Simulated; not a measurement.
# Dielectric response of BN (10-10) films, part 3 of 5

Wanted: ε of wurtzite BN (10-10) by finite fields on slabs, and the band edges against the vacuum where run.

Plane-wave DFT, PBEsol, built-in PAW (set soft_1); PAW set soft_1 (the session's first sound run).

So far, gap on the k-mesh (eV): step 2 (relaxing the film, 12 atoms, units 3) 3.58; step 4 (applied field, field 0.1 V/Å) 3.54; step 5 (applied field, field -0.1 V/Å) 3.54; step 7 (field 0.05 V/Å, other threshold, other force threshold) 3.57; step 8 (field -0.05 V/Å, other threshold, other force threshold) 3.57.

## Step 10: Relaxing the film, 16 atoms, units 4

This step: plane-wave DFT, PBEsol, built-in PAW (set soft_1); PAW set soft_1.

System of this step: BN (10-10), 4 units. The cell holds 16 atoms: 8 B and 8 N. Its edges and angles: a = 2.550 Å, b = 4.220 Å, c = 25.361 Å, α = 90.0°, β = 90.0°, γ = 90.0°. It derives from BN (wurtzite BN). Vacuum lies along c.

The next thickness, treated alike, so that differences show the interior and the faces cancel.

File input.yaml:

```yaml
crystal:
  lattice:
    - [2.55, 0.0, 0.0]
    - [0.0, 4.22, 0.0]
    - [0.0, 0.0, 25.3612159322]
  atoms:
    - { symbol: B, position: [0.0, 0.0, 0.3548725749] }
    - { symbol: "N", position: [0.0, 0.375, 0.3548725749] }
    - { symbol: B, position: [0.5, 0.5, 0.3838980599] }
    - { symbol: "N", position: [0.5, 0.875, 0.3838980599] }
    - { symbol: B, position: [0.5, 0.0, 0.44194903] }
    - { symbol: "N", position: [0.5, 0.375, 0.44194903] }
    - { symbol: B, position: [0.0, 0.5, 0.470974515] }
    - { symbol: "N", position: [0.0, 0.875, 0.470974515] }
    - { symbol: B, position: [0.0, 0.0, 0.529025485] }
    - { symbol: "N", position: [0.0, 0.375, 0.529025485] }
    - { symbol: B, position: [0.5, 0.5, 0.55805097] }
    - { symbol: "N", position: [0.5, 0.875, 0.55805097] }
    - { symbol: B, position: [0.5, 0.0, 0.6161019401] }
    - { symbol: "N", position: [0.5, 0.375, 0.6161019401] }
    - { symbol: B, position: [0.0, 0.5, 0.6451274251] }
    - { symbol: "N", position: [0.0, 0.875, 0.6451274251] }
kpoints:
  mp_grid: { grid: [10, 6, 1] }
hamiltonian:
  xc: pbesol
  pseudopotentials: { kind: paw, paw: { folder: soft_1 }, xc_functional: pbe }
scf:
  occupations: { method: fixed }
  convergence: { dr2_threshold: 1.0e-09 }
efield:
  axis: 3
  dipole_correction: true
  ramp_position: 0.97
  ramp_width: 0.06
relax:
  f_tol: 0.003
  max_steps: 100
output:
  write_potential: true
  write_density: true
  volumetric_format: npy
```

On the command line:

```sh
dft run input.yaml --threads 4 --pin off --max-ram 8192MiB --backend cpu --events-out ev --progress --plain --runs-dir out
```

Numbers of over 12 decimals in the logs are rounded to 6 here.

Log:

```text
[...]
Crystal: 16 atoms, lattice volume = 272.912 Å³
Basis set: ecut = 420 eV, 5339 PW (Γ), exchange–correlation on 36×60×360 points (8 copies of the dense FFT grid, shifted against one another)
Bands: 48, of which v1, the nominal top of the filled ones, is band 32 counted from 1 (31 counted from 0)
Symmetry: 2 space group operations
[...]
- { symbol: B, position: [0.500000, 0.504578, 0.556891] }
    - { symbol: N, position: [0.500000, 0.874280, 0.557059] }
    - { symbol: B, position: [0.500000, -0.00637817, 0.619541] }
    - { symbol: N, position: [0.500000, 0.367736, 0.619222] }
    - { symbol: B, position: [-1.0696928326044869e-17, 0.529539, 0.635440] }
    - { symbol: N, position: [-3.629085083299253e-18, 0.856988, 0.641841] }
[key lines of the parts left out:]
SCF converged after 5 iterations
Free energy (F): -4267.423615 eV
Fermi energy:    -0.353036 eV
Dipole field:    D = -0.000000 V/Å  (p = -0.000000 e·Å, saw-weighted, corrected)
Work function:   Φ+ = 6.3962 eV   Φ− = 6.3962 eV
```

It took 63 s on 4 threads of Arm Neoverse V1, shared host; peak memory 0.71 GiB; 4 min of CPU time.

Relaxation path:

```tsv
step	energy less that of the first step (eV)	largest force component (eV/Å)
1	0.0000	4.4065
2	-1.9693	2.6823
3	-2.4995	0.9823
4	-2.6427	0.3136
5	-2.6565	0.1691
6	-2.6585	0.0302
7	-2.6586	0.0073
8	-2.6586	0.0011
```

Forces are held to the 2 operations that the run works with; a distortion that breaks them can't arise in this run.

The atoms that moved most (Å):

```tsv
atom	dx	dy	dz	length
B15	0.000	0.125	-0.246	0.276
B1	0.000	0.125	0.246	0.276
N2	0.000	-0.076	0.083	0.113
N16	0.000	-0.076	-0.083	0.113
B3	0.000	-0.027	-0.087	0.091
B13	0.000	-0.027	0.087	0.091
N4	0.000	-0.031	-0.079	0.085
N14	0.000	-0.031	0.079	0.085
```

Final coordinates:

```cif
data_structure
_symmetry_space_group_name_H-M 'P 1'
_symmetry_Int_Tables_number 1
_cell_length_a 2.5500
_cell_length_b 4.2200
_cell_length_c 25.3612
_cell_angle_alpha 90.000
_cell_angle_beta 90.000
_cell_angle_gamma 90.000
_cell_volume 272.91
loop_
_atom_site_label
_atom_site_type_symbol
_atom_site_fract_x
_atom_site_fract_y
_atom_site_fract_z
_atom_site_occupancy
B1 B 0.00000 0.02954 0.36456 1
N2 N 0.00000 0.35699 0.35816 1
B3 B 0.50000 0.49362 0.38046 1
N4 N 0.50000 0.86774 0.38078 1
B5 B 0.50000 0.00458 0.44311 1
N6 N 0.50000 0.37428 0.44294 1
B7 B 0.00000 0.49904 0.47071 1
N8 N 0.00000 0.87422 0.47030 1
B9 B 0.00000 0.99904 0.52929 1
N10 N 0.00000 0.37422 0.52970 1
B11 B 0.50000 0.50458 0.55689 1
N12 N 0.50000 0.87428 0.55706 1
B13 B 0.50000 0.99362 0.61954 1
N14 N 0.50000 0.36774 0.61922 1
B15 B 0.00000 0.52954 0.63544 1
N16 N 0.00000 0.85699 0.64184 1
```

The relaxation took 8 steps and lowered the energy by 2.7 eV; the largest force on the free atoms ends at 0.0011 eV/Å.

The gap is 3.71 eV, with the valence edge 6.40 eV and the conduction edge 2.68 eV under the upper vacuum level.

## Step 11: Single point on the relaxed film, 16 atoms, units 4

The next thickness, treated alike, so that differences show the interior and the faces cancel.

File input.yaml:

```yaml
crystal:
  lattice:
    - [2.55, 0.0, 0.0]
    - [0.0, 4.22, 0.0]
    - [0.0, 0.0, 25.3612159322]
  atoms:
    - { symbol: B, position: [0.0, 0.0295390876, 0.3645602365] }
    - { symbol: "N", position: [0.0, 0.3569876006, 0.358159252] }
    - { symbol: B, position: [0.5, 0.4936218292, 0.3804590293] }
    - { symbol: "N", position: [0.5, 0.8677360882, 0.3807775298] }
    - { symbol: B, position: [0.5, 0.0045779058, 0.4431094254] }
    - { symbol: "N", position: [0.5, 0.3742804868, 0.4429414418] }
    - { symbol: B, position: [0.0, 0.4990351186, 0.470706204] }
    - { symbol: "N", position: [0.0, 0.8742218788, 0.4703000778] }
    - { symbol: B, position: [0.0, -0.0009648809, 0.529293796] }
    - { symbol: "N", position: [0.0, 0.374221879, 0.5296999223] }
    - { symbol: B, position: [0.5, 0.5045779064, 0.5568905746] }
    - { symbol: "N", position: [0.5, 0.874280488, 0.5570585584] }
    - { symbol: B, position: [0.5, -0.0063781692, 0.6195409707] }
    - { symbol: "N", position: [0.5, 0.3677360892, 0.61922247] }
    - { symbol: B, position: [0.0, 0.5295390889, 0.6354397634] }
    - { symbol: "N", position: [0.0, 0.8569876031, 0.6418407481] }
kpoints:
  mp_grid: { grid: [10, 6, 1] }
hamiltonian:
  xc: pbesol
  pseudopotentials: { kind: paw, paw: { folder: soft_1 }, xc_functional: pbe }
scf:
  occupations: { method: fixed }
  convergence: { dr2_threshold: 1.0e-09 }
efield:
  axis: 3
  dipole_correction: true
  ramp_position: 0.97
  ramp_width: 0.06
output:
  eigenvalues: true
  write_potential: true
  write_density: true
  volumetric_format: npy
  elf: true
```

Log:

```text
[...]
Crystal: 16 atoms, lattice volume = 272.912 Å³
Basis set: ecut = 420 eV, 5339 PW (Γ)
Bands: 48, of which v1, the nominal top of the filled ones, is band 32 counted from 1 (31 counted from 0)
Symmetry: 2 space group operations
k-points: 24 of 60 (time reversal used)
[...]
k-point 1: bands = [... 28 lower, -1.4204, -0.9527, -0.8004, -0.4991, 4.8062, 4.9867, 5.8770, 6.0321, ... 12 higher]
  k-point 2: bands = [... 28 lower, -1.9227, -1.3203, -0.8434, -0.5711, 4.5683, 4.6866, 6.0913, 6.1501, ... 12 higher]
  k-point 23: bands = [... 28 lower, -3.4433, -3.4433, -1.2657, -1.2657, 3.3583, 3.3583, 6.6392, 6.6392, ... 12 higher]
[key lines of the parts left out:]
SCF converged after 11 iterations
Free energy (F): -4267.423698 eV
Fermi energy:    -0.352979 eV
Dipole field:    D = 0.000004 V/Å  (p = 0.000006 e·Å, saw-weighted, corrected)
Work function:   Φ+ = 6.3960 eV   Φ− = 6.3962 eV
```

The job ended after 16 s (4 threads; peak memory 0.77 GiB; 61 s of CPU time).

The gap is 3.71 eV, with the valence edge 6.40 eV and the conduction edge 2.68 eV under the upper vacuum level.

## Step 12: Atoms held, 16 atoms, units 4, field 0.1 V/Å

Changes to input.yaml since step 11:

```diff
@@ -29,3 +29,3 @@
   occupations: { method: fixed }
-  convergence: { dr2_threshold: 1.0e-09 }
+  convergence: { dr2_threshold: 1.0e-10 }
 efield:
@@ -33,6 +33,6 @@
   dipole_correction: true
-  ramp_position: 0.97
-  ramp_width: 0.06
+  ramp_position: 0.934
+  ramp_width: 0.132
+  amplitude: 0.1
 output:
-  eigenvalues: true
   write_potential: true
@@ -40,2 +40 @@
   volumetric_format: npy
-  elf: true
```

Log:

```text
[...]
Crystal: 16 atoms, lattice volume = 272.912 Å³
Basis set: ecut = 420 eV, 5339 PW (Γ)
Bands: 48, of which v1, the nominal top of the filled ones, is band 32 counted from 1 (31 counted from 0)
Symmetry: 2 space group operations
k-points: 24 of 60 (time reversal used)
[...]
k-point 0: bands = [... 28 lower, -1.1374, -0.8930, -0.5860, -0.3475, 4.8009, 5.1471, 5.6727, 5.9531, ... 12 higher]
  k-point 1: bands = [... 28 lower, -1.4206, -0.9591, -0.7983, -0.4925, 4.7399, 5.0404, 5.7514, 6.0173, ... 12 higher]
  k-point 2: bands = [... 28 lower, -1.9233, -1.3182, -0.8534, -0.5611, 4.5127, 4.7387, 6.0581, 6.1638, ... 12 higher]
  k-point 23: bands = [... 28 lower, -3.4733, -3.4133, -1.3367, -1.1954, 3.2892, 3.4267, 6.6313, 6.6443, ... 12 higher]
[key lines of the parts left out:]
SCF converged after 13 iterations
Free energy (F): -4267.425969 eV
Fermi energy:    -0.347520 eV
Dipole field:    D = 0.030122 V/Å  (p = 0.045431 e·Å, saw-weighted, corrected)
```

Wall time 16 s (4 threads); peak memory 0.75 GiB.

The dipole is 0.0454 e·Å, and the gap on the mesh 3.637 eV.

## Step 13: Single point, 16 atoms, units 4, field -0.1 V/Å

Changes to input.yaml since step 12:

```diff
@@ -35,3 +35,3 @@
   ramp_width: 0.132
-  amplitude: 0.1
+  amplitude: -0.1
 output:
```

Log:

```text
[...]
Crystal: 16 atoms, lattice volume = 272.912 Å³
Basis set: ecut = 420 eV, 5339 PW (Γ)
Bands: 48, of which v1, the nominal top of the filled ones, is band 32 counted from 1 (31 counted from 0)
Symmetry: 2 space group operations
k-points: 24 of 60 (time reversal used)
[...]
k-point 0: bands = [... 28 lower, -1.1374, -0.8930, -0.5860, -0.3475, 4.8009, 5.1471, 5.6721, 5.9529, ... 12 higher]
  k-point 1: bands = [... 28 lower, -1.4206, -0.9591, -0.7983, -0.4925, 4.7398, 5.0403, 5.7510, 6.0171, ... 12 higher]
  k-point 2: bands = [... 28 lower, -1.9233, -1.3182, -0.8534, -0.5611, 4.5127, 4.7387, 6.0581, 6.1638, ... 12 higher]
  k-point 23: bands = [... 28 lower, -3.4733, -3.4133, -1.3367, -1.1954, 3.2892, 3.4267, 6.6313, 6.6443, ... 12 higher]
[key lines of the parts left out:]
SCF converged after 13 iterations
Free energy (F): -4267.425969 eV
Fermi energy:    -0.347521 eV
Dipole field:    D = -0.030122 V/Å  (p = -0.045431 e·Å, saw-weighted, corrected)
```

The job ended after 15 s (4 threads; peak memory 0.75 GiB; 60 s of CPU time).

The dipole is -0.0454 e·Å, and the gap on the mesh 3.637 eV.

## Step 14: Response with the atoms held, 16 atoms, units 4

This step: plane-wave DFT, PBEsol, built-in PAW (set soft_1); response to a field along the normal, atoms held; PAW set soft_1.

Local field over the applied field, running mean. From the potentials at -0.1 and 0.1 V/Å; running mean over 2.208 Å, taken twice. The local field over applied field by z:

```tsv
z (Å)	local field over applied field
5	0.996
6	0.972
7	0.854
8	0.595
9	0.322
10	0.197
11	0.189
12	0.199
13	0.201
14	0.193
15	0.187
16	0.258
17	0.486
18	0.774
19	0.945
20	0.992
21	0.999
```

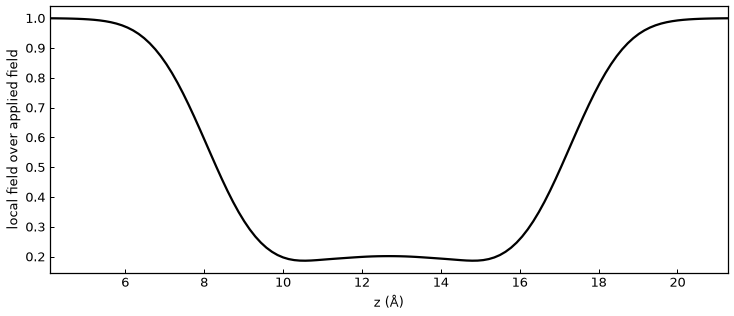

Local field over applied field against z.

The induced dipole is that of a conductor 7.64 Å thick.

## Step 15: Relaxation, 24 atoms, units 6

This step: plane-wave DFT, PBEsol, built-in PAW (set soft_1); PAW set soft_1.

System of this step: BN (10-10), 6 units. The cell holds 24 atoms: 12 B and 12 N. Its edges and angles: a = 2.550 Å, b = 4.220 Å, c = 29.778 Å, α = 90.0°, β = 90.0°, γ = 90.0°. It derives from BN (wurtzite BN). Vacuum lies along c.

The next thickness, treated alike, so that differences show the interior and the faces cancel.

File input.yaml:

```yaml
crystal:
  lattice:
    - [2.55, 0.0, 0.0]
    - [0.0, 4.22, 0.0]
    - [0.0, 0.0, 29.7779454915]
  atoms:
    - { symbol: B, position: [0.0, 0.0, 0.3022371037] }
    - { symbol: "N", position: [0.0, 0.375, 0.3022371037] }
    - { symbol: B, position: [0.5, 0.5, 0.3269574658] }
    - { symbol: "N", position: [0.5, 0.875, 0.3269574658] }
    - { symbol: B, position: [0.5, 0.0, 0.3763981898] }
    - { symbol: "N", position: [0.5, 0.375, 0.3763981898] }
    - { symbol: B, position: [0.0, 0.5, 0.4011185519] }
    - { symbol: "N", position: [0.0, 0.875, 0.4011185519] }
    - { symbol: B, position: [0.0, 0.0, 0.4505592759] }
    - { symbol: "N", position: [0.0, 0.375, 0.4505592759] }
    - { symbol: B, position: [0.5, 0.5, 0.475279638] }
    - { symbol: "N", position: [0.5, 0.875, 0.475279638] }
    - { symbol: B, position: [0.5, 0.0, 0.524720362] }
    - { symbol: "N", position: [0.5, 0.375, 0.524720362] }
    - { symbol: B, position: [0.0, 0.5, 0.5494407241] }
    - { symbol: "N", position: [0.0, 0.875, 0.5494407241] }
    - { symbol: B, position: [0.0, 0.0, 0.5988814481] }
    - { symbol: "N", position: [0.0, 0.375, 0.5988814481] }
    - { symbol: B, position: [0.5, 0.5, 0.6236018102] }
    - { symbol: "N", position: [0.5, 0.875, 0.6236018102] }
    - { symbol: B, position: [0.5, 0.0, 0.6730425342] }
    - { symbol: "N", position: [0.5, 0.375, 0.6730425342] }
    - { symbol: B, position: [0.0, 0.5, 0.6977628963] }
    - { symbol: "N", position: [0.0, 0.875, 0.6977628963] }
kpoints:
  mp_grid: { grid: [10, 6, 1] }
hamiltonian:
  xc: pbesol
  pseudopotentials: { kind: paw, paw: { folder: soft_1 }, xc_functional: pbe }
scf:
  occupations: { method: fixed }
  convergence: { dr2_threshold: 1.0e-09 }
efield:
  axis: 3
  dipole_correction: true
  ramp_position: 0.97
  ramp_width: 0.06
relax:
  f_tol: 0.003
  max_steps: 100
output:
  write_potential: true
  write_density: true
  volumetric_format: npy
```

Log:

```text
[...]
Crystal: 24 atoms, lattice volume = 320.440 Å³
Basis set: ecut = 420 eV, 6265 PW (Γ), exchange–correlation on 36×60×400 points (8 copies of the dense FFT grid, shifted against one another)
Bands: 72, of which v1, the nominal top of the filled ones, is band 48 counted from 1 (47 counted from 0)
Symmetry: 2 space group operations
[...]
- { symbol: B, position: [0.0, -0.00179518, 0.598680] }
    - { symbol: N, position: [0.0, 0.374336, 0.598930] }
    - { symbol: B, position: [0.5, 0.504912, 0.622294] }
    - { symbol: N, position: [0.5, 0.874467, 0.622564] }
    - { symbol: B, position: [0.5, -0.0067541, 0.675560] }
    - { symbol: N, position: [0.5, 0.367739, 0.675215] }
    - { symbol: B, position: [0.0, 0.529574, 0.689139] }
    - { symbol: N, position: [0.0, 0.856862, 0.694664] }
[key lines of the parts left out:]
SCF converged after 5 iterations
Free energy (F): -6402.627506 eV
Fermi energy:    1.254115 eV
Dipole field:    D = -0.000000 V/Å  (p = -0.000000 e·Å, saw-weighted, corrected)
Work function:   Φ+ = 6.5001 eV   Φ− = 6.5001 eV
```

Elapsed: 2 min, on 4 threads; peak memory 0.96 GiB; 7.9 min of CPU time.

The steps of the relaxation:

```tsv
step	energy less that of the first step (eV)	largest force component (eV/Å)
1	0.0000	4.4131
2	-1.9610	2.6799
3	-2.4506	1.0522
4	-2.6375	0.2114
5	-2.6469	0.1229
6	-2.6477	0.0104
7	-2.6477	0.0054
8	-2.6477	0.0009
```

The run keeps the 2 symmetry operations that it works with, so distortions that break them were not tested.

The atoms that moved most (Å):

```tsv
atom	dx	dy	dz	length
B23	0.000	0.125	-0.257	0.286
B1	0.000	0.125	0.257	0.286
N2	0.000	-0.077	0.092	0.120
N24	0.000	-0.077	-0.092	0.120
B21	0.000	-0.029	0.075	0.080
B3	0.000	-0.029	-0.075	0.080
N4	0.000	-0.031	-0.065	0.072
N22	0.000	-0.031	0.065	0.072
```

The relaxed structure:

```xyz
24
Lattice="2.5500 0.0000 0.0000 0.0000 4.2200 0.0000 0.0000 0.0000 29.7779" Properties=species:S:1:pos:R:3
B     0.0000    0.1248    9.2568
N     0.0000    1.5060    9.0923
B     1.2750    2.0815    9.6611
N     1.2750    3.6619    9.6714
B     1.2750    0.0207   11.2473
N     1.2750    1.5802   11.2393
B     0.0000    2.1024   11.9505
N     0.0000    3.6897   11.9430
B     0.0000    0.0047   13.4242
N     0.0000    1.5816   13.4311
B     1.2750    2.1100   14.1574
N     1.2750    3.6915   14.1492
B     1.2750    0.0000   15.6205
N     1.2750    1.5815   15.6288
B     0.0000    2.1147   16.3537
N     0.0000    3.6916   16.3468
B     0.0000   -0.0076   17.8274
N     0.0000    1.5797   17.8349
B     1.2750    2.1307   18.5306
N     1.2750    3.6902   18.5387
B     1.2750   -0.0285   20.1168
N     1.2750    1.5519   20.1065
B     0.0000    2.2348   20.5211
N     0.0000    3.6160   20.6857
```

Running mean over 2.208 Å of the planar mean; the ramp of the sawtooth is left out. The electron's electrostatic potential energy less the highest filled level by z:

```tsv
z (Å)	electron's electrostatic potential energy less the highest filled level (eV)
4	6.50
6	6.49
8	2.59
10	-8.56
12	-8.24
14	-8.20
16	-8.18
18	-8.18
20	-8.23
22	4.25
24	6.50
26	6.50
```

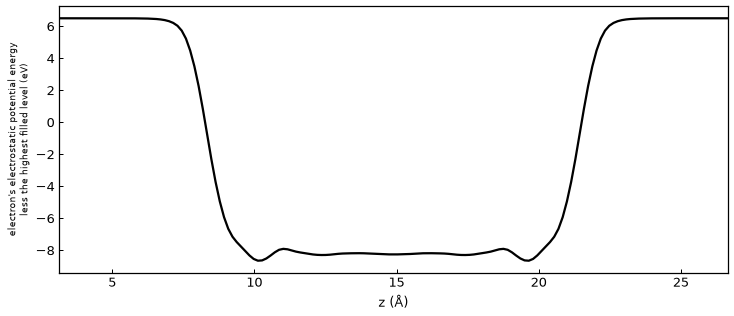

Electron's electrostatic potential energy less the highest filled level against z.

The relaxation took 8 steps and lowered the energy by 2.6 eV; the largest force on the free atoms ends at 8.7e-4 eV/Å.

The gap is 3.79 eV, with the valence edge 6.50 eV and the conduction edge 2.71 eV under the upper vacuum level.

## Step 16: Comparing the runs

Times are for 4 threads of Arm Neoverse V1, shared host. The series side by side:

```tsv
no.	units	gap by band count (eV)	ionisation energy, upper face (eV)	electron affinity, upper face (eV)	time	memory (GiB)
1	3	3.584	6.183	2.599	38 s	0.61
2	4	3.711	6.396	2.685	63 s	0.71
3	6	3.789	6.500	2.711	2 min	0.96
```

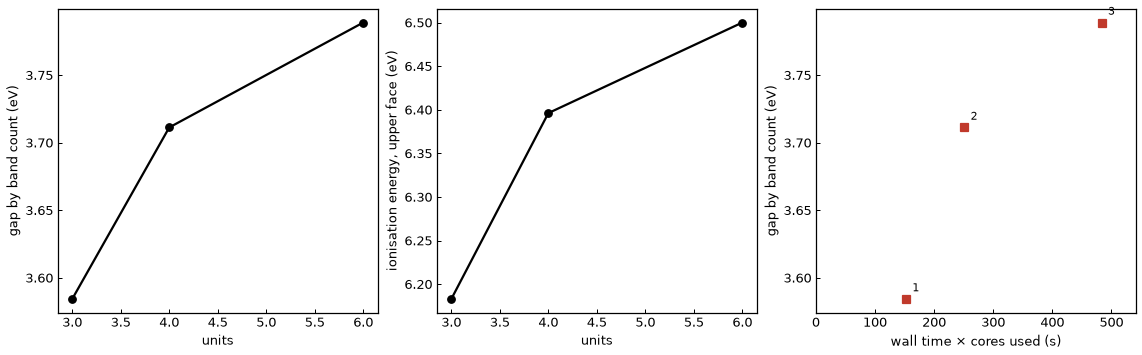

The series as plots; the last panel sets the first result against cost, with the runs numbered as in the table.

The valence density, planar mean (3) oscillates, so the rows of the table below give means over windows of 1 Å about each position, cut where the curve ends. Its maxima inside the range that stand out by 2 % of the span (Å: e/Å³): 9.4: 1.10, 11.6: 1.01, 13.7: 1.10. Its minima: 10.4: 0.328, 12.7: 0.328.

The runs together. The valence density, planar mean by z; means over each step:

```tsv
z (Å)	3 (e/Å³)	4 (e/Å³)	6 (e/Å³)
5	7.8e-6	8.1e-6	8.0e-6
6	1.5e-4	1.5e-4	1.5e-4
7	0.00334	0.00335	0.00326
8	0.0876	0.0866	0.0841
9	0.788	0.769	0.759
10	0.625	0.642	0.651
11	0.650	0.648	0.642
12	0.748	0.750	0.754
13	0.526	0.556	0.556
14	0.886	0.834	0.830
15	0.141	0.467	0.499
16	0.00542	0.936	0.864
17	2.4e-4	0.245	0.493
18	1.2e-5	0.0106	0.844
19	0	4.7e-4	0.525
20	0	2.4e-5	0.805
21	0	1.3e-6	0.570
22	0	0	0.0410
23	0	0	0.00270
```

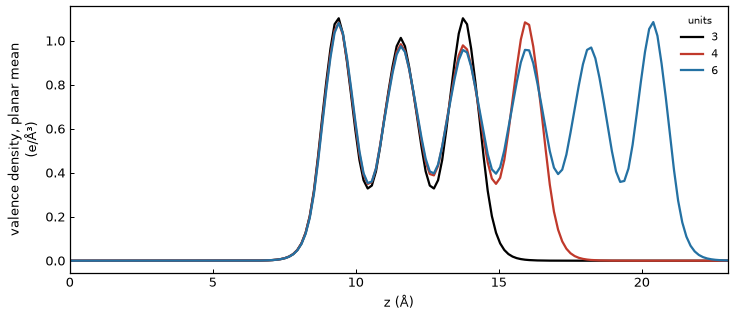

Valence density, planar mean against z.

(Part 3 of 5 ends here.)

[Logs are printed without paths, hosts, clocks, repeated set-up lines and the standing remarks that a program may print on its own settings, such as how far it seeks lower states.]

[Hosts, paths, dates, database ids (printed as entryN), source tags and the programs' standing remarks are cut or masked in the printed files.]

[Maps of the electrostatic potential energy from the program leave out the sawtooth potential of an applied field or a dipole correction, so their vacuum need not be flat; planar profiles and work functions include it.]
